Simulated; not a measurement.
**Molecular dynamics, with input and output: CH$_{5}$BCl$_{2}$ (part 1 of 4)**

- system: CH$_{5}$BCl$_{2}$
- method: RKS PBE-D4/def2-SVP

It belongs to a series of runs on one base structure; here: dynamics from the highest image of the converged band. Figures and captions count atoms from 1; the log counts them from 0 in places.

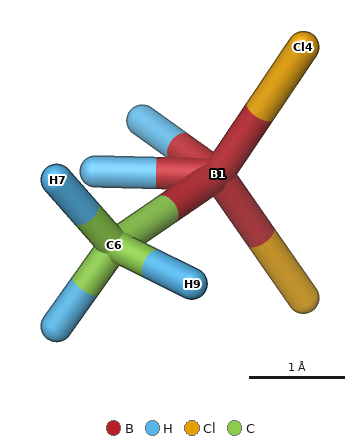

Figure 1. The structure as given in the input (stick view, seen at an oblique angle; atoms are numbered from 1 in the order of the input).

### Input
```yaml
crystal:
  periodic: [false, false, false]
  atoms:
    - { symbol: B, position_ang: [-0.802003, 0.02492, -0.152479] }
    - { symbol: H, position_ang: [-1.249058, -0.689306, 0.858808] }
    - { symbol: Cl, position_ang: [-1.203484, -0.90554, -1.652518] }
    - { symbol: Cl, position_ang: [-1.451139, 1.699079, 0.077486] }
    - { symbol: H, position_ang: [-0.153457, -0.545101, 0.798561] }
    - { symbol: C, position_ang: [0.941246, 0.052303, 0.056098] }
    - { symbol: H, position_ang: [1.324877, 0.607283, 0.934576] }
    - { symbol: H, position_ang: [1.469701, -0.912385, -0.07438] }
    - { symbol: H, position_ang: [1.123418, 0.668746, -0.846251] }
basis:
  gaussian: { orbitals: def2-SVP }
hamiltonian:
  xc: pbe
  dispersion: d4
md:
  timestep: 0.5
  n_steps: 200
  ensemble: nve
  temperature: 300.0
  initial_velocities: maxwell_boltzmann
  seed: 9249
```

Hardware: 2 threads of Arm Neoverse V1, 24 GiB of memory available, shared host.

Launch command:
```bash
dft run input.yaml --threads 2 --pin off --max-ram 3072MiB --backend cpu --events-out ev --progress --plain --runs-dir out
```

### What the program printed
```
Engine: dft, aarch64-unknown-linux-gnu
Functional definition: PBE
  parameter kappa = 0.804
  parameter beta = 0.06672455060314922
  exchange = pbe_x(kappa = kappa, mu = beta*pi^2/3)
  correlation = pbe_c(beta = beta)
992 factors; their error is unknown
mean field evaluation 1: about -26812.6307 eV, gradient 4.8e1 eV
mean field evaluation 2: about -26802.9773 eV, gradient 7.3e1 eV
mean field evaluation 4: about -26818.4413 eV, gradient 3.0e0 eV
mean field evaluation 8: about -26818.4642 eV, gradient 2.4e-2 eV
mean field evaluation 16: about -26818.4193 eV, gradient 3.3e-5 eV
mean field -26818.41929444 eV, -985.5587308931 hartree, gradient 3.3e-5 eV, S^2 0.000000; 0 other end points of the search recorded, 0 dependent functions left out
the calculation of the forces begins
reference -26818.41932359 eV, -985.5587319645 hartree; 25, 25 occupied and 64, 64 virtual orbitals, 992 factors
md step     0: t =     0.00 fs  T =   300.0 K  F+E_penalty+E_count = -26818.61687427 eV  E_kin = 0.271446 eV  conserved = -26818.34542827 eV  (26 SCF iters)
these checks for a lower state are left out or cut short: starts, cluster_reference, orbital_swaps, neighbouring_geometries, increment
992 factors; their error is unknown
mean field -26818.40674093 eV, -985.5582695603 hartree, gradient 1.0e-5 eV, S^2 0.000000; 0 other end points of the search recorded, 0 dependent functions left out
the calculation of the forces begins
reference -26818.40677011 eV, -985.5582706325 hartree; 25, 25 occupied and 64, 64 virtual orbitals, 992 factors
md step     1: t =     0.50 fs  T =   286.2 K  F+E_penalty+E_count = -26818.60423269 eV  E_kin = 0.258948 eV  conserved = -26818.34528459 eV  (29 SCF iters, 3 dispersion substeps)
[... from here on the SCF iterations and repeated set-up lines of each step are left out, up to the last step ...]
md step     2: t =     1.00 fs  T =   248.4 K  F+E_penalty+E_count = -26818.56941823 eV  E_kin = 0.224752 eV  conserved = -26818.34466623 eV  (29 SCF iters, 3 dispersion substeps)
md step     3: t =     1.50 fs  T =   197.6 K  F+E_penalty+E_count = -26818.52249869 eV  E_kin = 0.178761 eV  conserved = -26818.34373733 eV  (29 SCF iters, 3 dispersion substeps)
md step     4: t =     2.00 fs  T =   149.5 K  F+E_penalty+E_count = -26818.47815939 eV  E_kin = 0.135315 eV  conserved = -26818.34284478 eV  (29 SCF iters, 3 dispersion substeps)
md step     5: t =     2.50 fs  T =   119.3 K  F+E_penalty+E_count = -26818.45032125 eV  E_kin = 0.107950 eV  conserved = -26818.34237152 eV  (29 SCF iters, 3 dispersion substeps)
md step     6: t =     3.00 fs  T =   114.8 K  F+E_penalty+E_count = -26818.44635755 eV  E_kin = 0.103853 eV  conserved = -26818.34250457 eV  (30 SCF iters, 3 dispersion substeps)
md step     7: t =     3.50 fs  T =   133.9 K  F+E_penalty+E_count = -26818.46427839 eV  E_kin = 0.121159 eV  conserved = -26818.34311930 eV  (29 SCF iters, 3 dispersion substeps)
md step     8: t =     4.00 fs  T =   166.5 K  F+E_penalty+E_count = -26818.49453227 eV  E_kin = 0.150637 eV  conserved = -26818.34389500 eV  (29 SCF iters, 3 dispersion substeps)
md step     9: t =     4.50 fs  T =   199.2 K  F+E_penalty+E_count = -26818.52481059 eV  E_kin = 0.180280 eV  conserved = -26818.34453032 eV  (29 SCF iters, 3 dispersion substeps)
md step    10: t =     5.00 fs  T =   220.9 K  F+E_penalty+E_count = -26818.54474542 eV  E_kin = 0.199880 eV  conserved = -26818.34486500 eV  (29 SCF iters, 3 dispersion substeps)
md step    11: t =     5.50 fs  T =   225.2 K  F+E_penalty+E_count = -26818.54859846 eV  E_kin = 0.203730 eV  conserved = -26818.34486808 eV  (29 SCF iters, 3 dispersion substeps)
md step    12: t =     6.00 fs  T =   211.5 K  F+E_penalty+E_count = -26818.53593800 eV  E_kin = 0.191358 eV  conserved = -26818.34457967 eV  (29 SCF iters, 3 dispersion substeps)
md step    13: t =     6.50 fs  T =   184.6 K  F+E_penalty+E_count = -26818.51108503 eV  E_kin = 0.167007 eV  conserved = -26818.34407822 eV  (29 SCF iters, 3 dispersion substeps)
md step    14: t =     7.00 fs  T =   152.9 K  F+E_penalty+E_count = -26818.48182905 eV  E_kin = 0.138347 eV  conserved = -26818.34348226 eV  (29 SCF iters, 3 dispersion substeps)
md step    15: t =     7.50 fs  T =   126.6 K  F+E_penalty+E_count = -26818.45747452 eV  E_kin = 0.114526 eV  conserved = -26818.34294899 eV  (29 SCF iters, 3 dispersion substeps)
md step    16: t =     8.00 fs  T =   114.6 K  F+E_penalty+E_count = -26818.44632300 eV  E_kin = 0.103684 eV  conserved = -26818.34263894 eV  (29 SCF iters, 3 dispersion substeps)
md step    17: t =     8.50 fs  T =   122.1 K  F+E_penalty+E_count = -26818.45316920 eV  E_kin = 0.110516 eV  conserved = -26818.34265307 eV  (28 SCF iters, 3 dispersion substeps)
md step    18: t =     9.00 fs  T =   149.0 K  F+E_penalty+E_count = -26818.47775751 eV  E_kin = 0.134774 eV  conserved = -26818.34298400 eV  (29 SCF iters, 3 dispersion substeps)
md step    19: t =     9.50 fs  T =   189.4 K  F+E_penalty+E_count = -26818.51491502 eV  E_kin = 0.171396 eV  conserved = -26818.34351928 eV  (29 SCF iters, 3 dispersion substeps)
md step    20: t =    10.00 fs  T =   234.6 K  F+E_penalty+E_count = -26818.55631991 eV  E_kin = 0.212231 eV  conserved = -26818.34408897 eV  (29 SCF iters, 3 dispersion substeps)
md step    21: t =    10.50 fs  T =   274.8 K  F+E_penalty+E_count = -26818.59319759 eV  E_kin = 0.248678 eV  conserved = -26818.34451913 eV  (29 SCF iters, 3 dispersion substeps)
md step    22: t =    11.00 fs  T =   303.3 K  F+E_penalty+E_count = -26818.61911003 eV  E_kin = 0.274443 eV  conserved = -26818.34466730 eV  (29 SCF iters, 3 dispersion substeps)
md step    23: t =    11.50 fs  T =   318.0 K  F+E_penalty+E_count = -26818.63221116 eV  E_kin = 0.287753 eV  conserved = -26818.34445766 eV  (29 SCF iters, 3 dispersion substeps)
md step    24: t =    12.00 fs  T =   323.2 K  F+E_penalty+E_count = -26818.63634982 eV  E_kin = 0.292411 eV  conserved = -26818.34393926 eV  (29 SCF iters, 3 dispersion substeps)
md step    25: t =    12.50 fs  T =   328.0 K  F+E_penalty+E_count = -26818.64014805 eV  E_kin = 0.296810 eV  conserved = -26818.34333805 eV  (29 SCF iters, 3 dispersion substeps)
md step    26: t =    13.00 fs  T =   343.1 K  F+E_penalty+E_count = -26818.65341772 eV  E_kin = 0.310409 eV  conserved = -26818.34300888 eV  (29 SCF iters, 3 dispersion substeps)
md step    27: t =    13.50 fs  T =   374.2 K  F+E_penalty+E_count = -26818.68179385 eV  E_kin = 0.338554 eV  conserved = -26818.34323968 eV  (29 SCF iters, 3 dispersion substeps)
md step    28: t =    14.00 fs  T =   418.3 K  F+E_penalty+E_count = -26818.72251281 eV  E_kin = 0.378484 eV  conserved = -26818.34402880 eV  (29 SCF iters, 3 dispersion substeps)
md step    29: t =    14.50 fs  T =   463.6 K  F+E_penalty+E_count = -26818.76450782 eV  E_kin = 0.419462 eV  conserved = -26818.34504584 eV  (29 SCF iters, 3 dispersion substeps)
md step    30: t =    15.00 fs  T =   494.6 K  F+E_penalty+E_count = -26818.79335877 eV  E_kin = 0.447546 eV  conserved = -26818.34581246 eV  (29 SCF iters, 3 dispersion substeps)
md step    31: t =    15.50 fs  T =   500.1 K  F+E_penalty+E_count = -26818.79845961 eV  E_kin = 0.452512 eV  conserved = -26818.34594781 eV  (29 SCF iters, 3 dispersion substeps)
md step    32: t =    16.00 fs  T =   479.0 K  F+E_penalty+E_count = -26818.77873201 eV  E_kin = 0.433389 eV  conserved = -26818.34534296 eV  (29 SCF iters, 3 dispersion substeps)
md step    33: t =    16.50 fs  T =   442.0 K  F+E_penalty+E_count = -26818.74415329 eV  E_kin = 0.399915 eV  conserved = -26818.34423854 eV  (29 SCF iters, 3 dispersion substeps)
md step    34: t =    17.00 fs  T =   407.7 K  F+E_penalty+E_count = -26818.71201328 eV  E_kin = 0.368873 eV  conserved = -26818.34313981 eV  (29 SCF iters, 3 dispersion substeps)
md step    35: t =    17.50 fs  T =   394.3 K  F+E_penalty+E_count = -26818.69933774 eV  E_kin = 0.356809 eV  conserved = -26818.34252832 eV  (29 SCF iters, 3 dispersion substeps)
md step    36: t =    18.00 fs  T =   412.4 K  F+E_penalty+E_count = -26818.71571847 eV  E_kin = 0.373158 eV  conserved = -26818.34256005 eV  (29 SCF iters, 3 dispersion substeps)
md step    37: t =    18.50 fs  T =   461.7 K  F+E_penalty+E_count = -26818.76081925 eV  E_kin = 0.417770 eV  conserved = -26818.34304895 eV  (27 SCF iters, 3 dispersion substeps)
md step    38: t =    19.00 fs  T =   534.0 K  F+E_penalty+E_count = -26818.82686109 eV  E_kin = 0.483140 eV  conserved = -26818.34372089 eV  (29 SCF iters, 3 dispersion substeps)
md step    39: t =    19.50 fs  T =   617.0 K  F+E_penalty+E_count = -26818.90267868 eV  E_kin = 0.558268 eV  conserved = -26818.34441067 eV  (29 SCF iters, 3 dispersion substeps)
md step    40: t =    20.00 fs  T =   697.9 K  F+E_penalty+E_count = -26818.97650968 eV  E_kin = 0.631461 eV  conserved = -26818.34504916 eV  (29 SCF iters, 3 dispersion substeps)
md step    41: t =    20.50 fs  T =   764.7 K  F+E_penalty+E_count = -26819.03746112 eV  E_kin = 0.691892 eV  conserved = -26818.34556956 eV  (29 SCF iters, 3 dispersion substeps)
md step    42: t =    21.00 fs  T =   807.7 K  F+E_penalty+E_count = -26819.07666644 eV  E_kin = 0.730794 eV  conserved = -26818.34587208 eV  (29 SCF iters, 3 dispersion substeps)
md step    43: t =    21.50 fs  T =   821.0 K  F+E_penalty+E_count = -26819.08864395 eV  E_kin = 0.742818 eV  conserved = -26818.34582645 eV  (29 SCF iters, 3 dispersion substeps)
md step    44: t =    22.00 fs  T =   805.1 K  F+E_penalty+E_count = -26819.07383143 eV  E_kin = 0.728497 eV  conserved = -26818.34533437 eV  (29 SCF iters, 3 dispersion substeps)
md step    45: t =    22.50 fs  T =   769.1 K  F+E_penalty+E_count = -26819.04028206 eV  E_kin = 0.695853 eV  conserved = -26818.34442924 eV  (29 SCF iters, 3 dispersion substeps)
md step    46: t =    23.00 fs  T =   728.5 K  F+E_penalty+E_count = -26819.00247284 eV  E_kin = 0.659150 eV  conserved = -26818.34332287 eV  (29 SCF iters, 3 dispersion substeps)
md step    47: t =    23.50 fs  T =   702.2 K  F+E_penalty+E_count = -26818.97772543 eV  E_kin = 0.635335 eV  conserved = -26818.34239081 eV  (29 SCF iters, 3 dispersion substeps)
md step    48: t =    24.00 fs  T =   705.6 K  F+E_penalty+E_count = -26818.98046108 eV  E_kin = 0.638460 eV  conserved = -26818.34200099 eV  (29 SCF iters, 3 dispersion substeps)
md step    49: t =    24.50 fs  T =   745.4 K  F+E_penalty+E_count = -26819.01669816 eV  E_kin = 0.674417 eV  conserved = -26818.34228111 eV  (29 SCF iters, 3 dispersion substeps)
md step    50: t =    25.00 fs  T =   816.8 K  F+E_penalty+E_count = -26819.08213312 eV  E_kin = 0.739082 eV  conserved = -26818.34305117 eV  (29 SCF iters, 3 dispersion substeps)
md step    51: t =    25.50 fs  T =   907.1 K  F+E_penalty+E_count = -26819.16477200 eV  E_kin = 0.820779 eV  conserved = -26818.34399292 eV  (29 SCF iters, 3 dispersion substeps)
md step    52: t =    26.00 fs  T =  1000.1 K  F+E_penalty+E_count = -26819.24974224 eV  E_kin = 0.904873 eV  conserved = -26818.34486923 eV  (28 SCF iters, 3 dispersion substeps)
md step    53: t =    26.50 fs  T =  1080.4 K  F+E_penalty+E_count = -26819.32312812 eV  E_kin = 0.977534 eV  conserved = -26818.34559364 eV  (27 SCF iters, 3 dispersion substeps)
md step    54: t =    27.00 fs  T =  1135.6 K  F+E_penalty+E_count = -26819.37368742 eV  E_kin = 1.027540 eV  conserved = -26818.34614712 eV  (27 SCF iters, 3 dispersion substeps)
md step    55: t =    27.50 fs  T =  1157.2 K  F+E_penalty+E_count = -26819.39353045 eV  E_kin = 1.047078 eV  conserved = -26818.34645295 eV  (27 SCF iters, 3 dispersion substeps)
md step    56: t =    28.00 fs  T =  1141.9 K  F+E_penalty+E_count = -26819.37950494 eV  E_kin = 1.033191 eV  conserved = -26818.34631366 eV  (27 SCF iters, 3 dispersion substeps)
md step    57: t =    28.50 fs  T =  1094.8 K  F+E_penalty+E_count = -26819.33611209 eV  E_kin = 0.990630 eV  conserved = -26818.34548219 eV  (27 SCF iters, 3 dispersion substeps)
md step    58: t =    29.00 fs  T =  1033.1 K  F+E_penalty+E_count = -26819.27872040 eV  E_kin = 0.934801 eV  conserved = -26818.34391964 eV  (28 SCF iters, 3 dispersion substeps)
md step    59: t =    29.50 fs  T =   984.9 K  F+E_penalty+E_count = -26819.23325064 eV  E_kin = 0.891127 eV  conserved = -26818.34212341 eV  (28 SCF iters, 3 dispersion substeps)
md step    60: t =    30.00 fs  T =   980.1 K  F+E_penalty+E_count = -26819.22792739 eV  E_kin = 0.886813 eV  conserved = -26818.34111461 eV  (27 SCF iters, 3 dispersion substeps)
md step    61: t =    30.50 fs  T =  1034.8 K  F+E_penalty+E_count = -26819.27802997 eV  E_kin = 0.936302 eV  conserved = -26818.34172768 eV  (28 SCF iters, 3 dispersion substeps)
md step    62: t =    31.00 fs  T =  1138.6 K  F+E_penalty+E_count = -26819.37401661 eV  E_kin = 1.030249 eV  conserved = -26818.34376796 eV  (28 SCF iters, 3 dispersion substeps)
md step    63: t =    31.50 fs  T =  1258.2 K  F+E_penalty+E_count = -26819.48455242 eV  E_kin = 1.138443 eV  conserved = -26818.34610963 eV  (28 SCF iters, 3 dispersion substeps)
md step    64: t =    32.00 fs  T =  1354.3 K  F+E_penalty+E_count = -26819.57304688 eV  E_kin = 1.225418 eV  conserved = -26818.34762865 eV  (28 SCF iters, 3 dispersion substeps)
md step    65: t =    32.50 fs  T =  1400.2 K  F+E_penalty+E_count = -26819.61475224 eV  E_kin = 1.266898 eV  conserved = -26818.34785400 eV  (28 SCF iters, 3 dispersion substeps)
md step    66: t =    33.00 fs  T =  1390.0 K  F+E_penalty+E_count = -26819.60465671 eV  E_kin = 1.257728 eV  conserved = -26818.34692890 eV  (28 SCF iters, 3 dispersion substeps)
md step    67: t =    33.50 fs  T =  1337.9 K  F+E_penalty+E_count = -26819.55588730 eV  E_kin = 1.210555 eV  conserved = -26818.34533249 eV  (28 SCF iters, 3 dispersion substeps)
md step    68: t =    34.00 fs  T =  1269.6 K  F+E_penalty+E_count = -26819.49243540 eV  E_kin = 1.148750 eV  conserved = -26818.34368576 eV  (28 SCF iters, 3 dispersion substeps)
md step    69: t =    34.50 fs  T =  1212.3 K  F+E_penalty+E_count = -26819.43944491 eV  E_kin = 1.096875 eV  conserved = -26818.34256943 eV  (28 SCF iters, 3 dispersion substeps)
md step    70: t =    35.00 fs  T =  1184.7 K  F+E_penalty+E_count = -26819.41418185 eV  E_kin = 1.071904 eV  conserved = -26818.34227813 eV  (28 SCF iters, 3 dispersion substeps)
md step    71: t =    35.50 fs  T =  1192.2 K  F+E_penalty+E_count = -26819.42139909 eV  E_kin = 1.078713 eV  conserved = -26818.34268637 eV  (28 SCF iters, 3 dispersion substeps)
md step    72: t =    36.00 fs  T =  1228.5 K  F+E_penalty+E_count = -26819.45495892 eV  E_kin = 1.111549 eV  conserved = -26818.34341008 eV  (28 SCF iters, 3 dispersion substeps)
md step    73: t =    36.50 fs  T =  1281.3 K  F+E_penalty+E_count = -26819.50343144 eV  E_kin = 1.159319 eV  conserved = -26818.34411227 eV  (28 SCF iters, 3 dispersion substeps)
md step    74: t =    37.00 fs  T =  1337.9 K  F+E_penalty+E_count = -26819.55527296 eV  E_kin = 1.210601 eV  conserved = -26818.34467244 eV  (28 SCF iters, 3 dispersion substeps)
md step    75: t =    37.50 fs  T =  1388.0 K  F+E_penalty+E_count = -26819.60099590 eV  E_kin = 1.255855 eV  conserved = -26818.34514103 eV  (28 SCF iters, 3 dispersion substeps)
md step    76: t =    38.00 fs  T =  1422.6 K  F+E_penalty+E_count = -26819.63281936 eV  E_kin = 1.287224 eV  conserved = -26818.34559502 eV  (27 SCF iters, 3 dispersion substeps)
md step    77: t =    38.50 fs  T =  1434.3 K  F+E_penalty+E_count = -26819.64384044 eV  E_kin = 1.297827 eV  conserved = -26818.34601387 eV  (27 SCF iters, 3 dispersion substeps)
md step    78: t =    39.00 fs  T =  1417.3 K  F+E_penalty+E_count = -26819.62859092 eV  E_kin = 1.282379 eV  conserved = -26818.34621171 eV  (28 SCF iters, 3 dispersion substeps)
md step    79: t =    39.50 fs  T =  1370.5 K  F+E_penalty+E_count = -26819.58593134 eV  E_kin = 1.240067 eV  conserved = -26818.34586389 eV  (28 SCF iters, 3 dispersion substeps)
md step    80: t =    40.00 fs  T =  1303.0 K  F+E_penalty+E_count = -26819.52368643 eV  E_kin = 1.178975 eV  conserved = -26818.34471183 eV  (28 SCF iters, 3 dispersion substeps)
md step    81: t =    40.50 fs  T =  1236.5 K  F+E_penalty+E_count = -26819.46175100 eV  E_kin = 1.118786 eV  conserved = -26818.34296516 eV  (28 SCF iters, 3 dispersion substeps)
md step    82: t =    41.00 fs  T =  1200.7 K  F+E_penalty+E_count = -26819.42793210 eV  E_kin = 1.086373 eV  conserved = -26818.34155946 eV  (28 SCF iters, 3 dispersion substeps)
md step    83: t =    41.50 fs  T =  1217.9 K  F+E_penalty+E_count = -26819.44362671 eV  E_kin = 1.101981 eV  conserved = -26818.34164609 eV  (28 SCF iters, 3 dispersion substeps)
md step    84: t =    42.00 fs  T =  1286.2 K  F+E_penalty+E_count = -26819.50728410 eV  E_kin = 1.163810 eV  conserved = -26818.34347393 eV  (28 SCF iters, 3 dispersion substeps)
md step    85: t =    42.50 fs  T =  1376.2 K  F+E_penalty+E_count = -26819.59116909 eV  E_kin = 1.245173 eV  conserved = -26818.34599624 eV  (28 SCF iters, 3 dispersion substeps)
md step    86: t =    43.00 fs  T =  1446.6 K  F+E_penalty+E_count = -26819.65665518 eV  E_kin = 1.308878 eV  conserved = -26818.34777683 eV  (28 SCF iters, 3 dispersion substeps)
md step    87: t =    43.50 fs  T =  1467.2 K  F+E_penalty+E_count = -26819.67561064 eV  E_kin = 1.327586 eV  conserved = -26818.34802470 eV  (28 SCF iters, 3 dispersion substeps)
md step    88: t =    44.00 fs  T =  1432.4 K  F+E_penalty+E_count = -26819.64289547 eV  E_kin = 1.296065 eV  conserved = -26818.34683044 eV  (28 SCF iters, 3 dispersion substeps)
md step    89: t =    44.50 fs  T =  1360.2 K  F+E_penalty+E_count = -26819.57558311 eV  E_kin = 1.230691 eV  conserved = -26818.34489209 eV  (28 SCF iters, 3 dispersion substeps)
md step    90: t =    45.00 fs  T =  1281.3 K  F+E_penalty+E_count = -26819.50250287 eV  E_kin = 1.159361 eV  conserved = -26818.34314176 eV  (28 SCF iters, 3 dispersion substeps)
md step    91: t =    45.50 fs  T =  1224.3 K  F+E_penalty+E_count = -26819.45004068 eV  E_kin = 1.107745 eV  conserved = -26818.34229546 eV  (28 SCF iters, 3 dispersion substeps)
md step    92: t =    46.00 fs  T =  1203.3 K  F+E_penalty+E_count = -26819.43120929 eV  E_kin = 1.088740 eV  conserved = -26818.34246887 eV  (28 SCF iters, 3 dispersion substeps)
md step    93: t =    46.50 fs  T =  1216.1 K  F+E_penalty+E_count = -26819.44357726 eV  E_kin = 1.100360 eV  conserved = -26818.34321732 eV  (28 SCF iters, 3 dispersion substeps)
md step    94: t =    47.00 fs  T =  1250.6 K  F+E_penalty+E_count = -26819.47552065 eV  E_kin = 1.131540 eV  conserved = -26818.34398097 eV  (28 SCF iters, 3 dispersion substeps)
md step    95: t =    47.50 fs  T =  1293.1 K  F+E_penalty+E_count = -26819.51453380 eV  E_kin = 1.170063 eV  conserved = -26818.34447072 eV  (28 SCF iters, 3 dispersion substeps)
md step    96: t =    48.00 fs  T =  1334.2 K  F+E_penalty+E_count = -26819.55191064 eV  E_kin = 1.207199 eV  conserved = -26818.34471213 eV  (27 SCF iters, 3 dispersion substeps)
md step    97: t =    48.50 fs  T =  1368.2 K  F+E_penalty+E_count = -26819.58282435 eV  E_kin = 1.237951 eV  conserved = -26818.34487371 eV  (28 SCF iters, 3 dispersion substeps)
md step    98: t =    49.00 fs  T =  1391.5 K  F+E_penalty+E_count = -26819.60412577 eV  E_kin = 1.259032 eV  conserved = -26818.34509332 eV  (28 SCF iters, 3 dispersion substeps)
md step    99: t =    49.50 fs  T =  1400.3 K  F+E_penalty+E_count = -26819.61244411 eV  E_kin = 1.267059 eV  conserved = -26818.34538469 eV  (28 SCF iters, 3 dispersion substeps)
md step   100: t =    50.00 fs  T =  1390.9 K  F+E_penalty+E_count = -26819.60409493 eV  E_kin = 1.258492 eV  conserved = -26818.34560279 eV  (28 SCF iters, 3 dispersion substeps)
md step   101: t =    50.50 fs  T =  1361.5 K  F+E_penalty+E_count = -26819.57733524 eV  E_kin = 1.231873 eV  conserved = -26818.34546243 eV  (28 SCF iters, 3 dispersion substeps)
```

Time and hardware: the PBE-D4/def2-SVP dynamics run behind this (9 atoms in its input) took 4.6 min of wall time on 2 threads of Arm Neoverse V1. The machine was shared, and the program was a development build.
